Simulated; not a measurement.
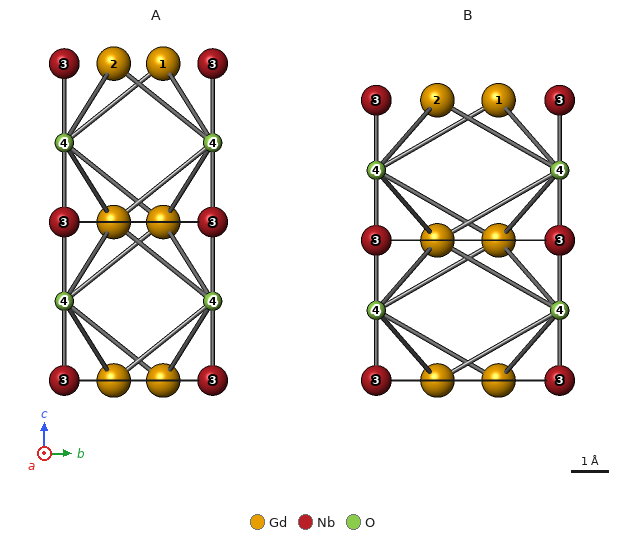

Two geometries of solid Gd2NbO (a generated structure, set up in P6/mmm) (coarse preliminary run), drawn at one scale. One is the start of a relaxation, the other its converged end. The picture is a ball-and-stick view of the cell of the calculation, repeated 1 × 1 × 2 with one cell outlined, seen along the a axis.

Theory: DFT PBE, scalar-relativistic, plane waves, PAW. Set-up: plane-wave cutoff 420 eV; k-point mesh 6 × 6 × 4; occupations gaussian; smearing width 0.1 eV; collinear spin; cell and atoms relaxed; force threshold 0.04 eV/Å; at most 70 steps.

### Which of the two is the end point?

Structure B is the relaxed one. After 8 accepted moves (10 points after the start) the energy has fallen by 3.194 eV per cell of the calculation. All forces vanish by symmetry, so only the cell relaxes. The pressure goes from 14.93 to 0.04 GPa. The SCF was repeated twice at an unchanged geometry on a basis and grid sized afresh for the cell, which shifted the energy by 0.252 eV per cell of the calculation at most. The atoms keep their places relative to the cell (all moves are under 0.005 Å). The volume changes by +35.1 %, with a = b 4.702 → 5.812 Å (+23.6 %), c 4.349 → 3.846 Å (−11.6 %). Near-neighbour distances that change, for instance: Gd1–Nb3 2.715 → 3.356 Å, Gd1–Gd2 2.715 → 3.356 Å, Gd1–O4 3.478 → 3.868 Å, Nb3–O4 2.174 → 1.923 Å. The space group stays P6/mmm (No. 191).

Limits of the set-up: without a dispersion correction the spacing of layers or molecules that only dispersion holds together is unreliable.

Time and hardware: the PBE cell relaxation behind this (4 atoms in its input) took 4.4 min of wall time on one thread of Arm Neoverse V2, with a peak memory of 0.48 GiB. Launch command: `dft run input.yaml --threads 1 --pin off --max-ram 2560MiB --backend cpu --events-out ev --progress --plain --runs-dir out`. The host was shared, and the program was a development build.
